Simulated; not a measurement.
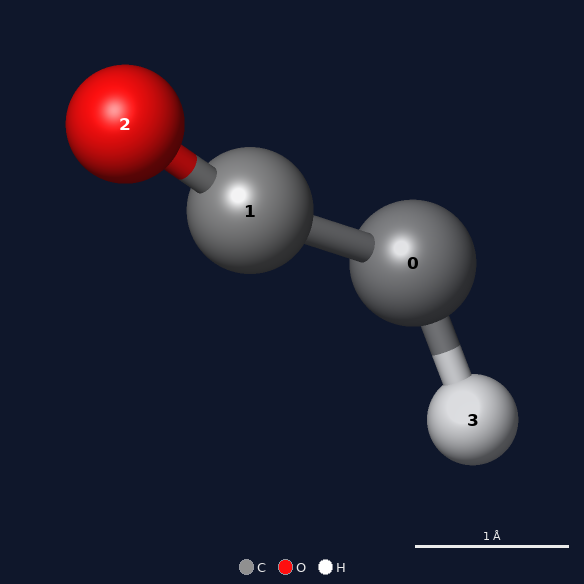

The structure as it stands in the input. Atoms are numbered from 0, in the order of the input.

Input:

```yaml
crystal:
  periodic: [false, false, false]
  atoms:
    - {symbol: C, position_ang: [0.744279, -0.184470, 0.287120]}
    - {symbol: C, position_ang: [-0.421249, 0.361994, -0.221430]}
    - {symbol: O, position_ang: [-1.225746, 1.070196, -0.648177]}
    - {symbol: H, position_ang: [0.902716, -1.247720, 0.582487]}
basis:
  gaussian: {orbitals: def2-TZVP}
total_charge: 1
hamiltonian: {xc: pbe0, dispersion: d4}
relax: {f_tol: 0.005, max_steps: 200}
```

Command:

```sh
dft run in.yaml --threads 2 --pin off --events-out ev --progress --plain --max-ram 4352MiB
```

Output (its end):

```
555 factors; their error is unknown
mean field -4119.88144549 eV, -151.4028505657 hartree, gradient 1.3e-5 eV, S^2 0.000000; 1 other end points of the search recorded, 0 dependent functions left out
the calculation of the forces begins
reference -4119.88146396 eV, -151.4028512445 hartree; 10, 10 occupied and 89, 89 virtual orbitals, 555 factors
Total energy: -4119.90687745 eV, -151.4037851733 hartree
Atom 0 at     0.772385    -0.167962     0.292594 Å, force    -0.000097    -0.000584     0.000097 eV/Å
Atom 1 at    -0.404812     0.369027    -0.217635 Å, force     0.000376     0.000361     0.000061 eV/Å
Atom 2 at    -1.216880     1.028497    -0.635718 Å, force    -0.000425     0.000026    -0.000158 eV/Å
Atom 3 at     0.849306    -1.229562     0.560758 Å, force     0.000147     0.000196     0.000000 eV/Å
Dipole moment:     0.315917    -0.556549     0.231273 e Å
```

Cost: the PBE0-D4/def2-TZVP run behind this (4 atoms in its input) took 6.5 s of wall time on 2 threads of Arm Neoverse V2. The host was shared, and the program was a development build.
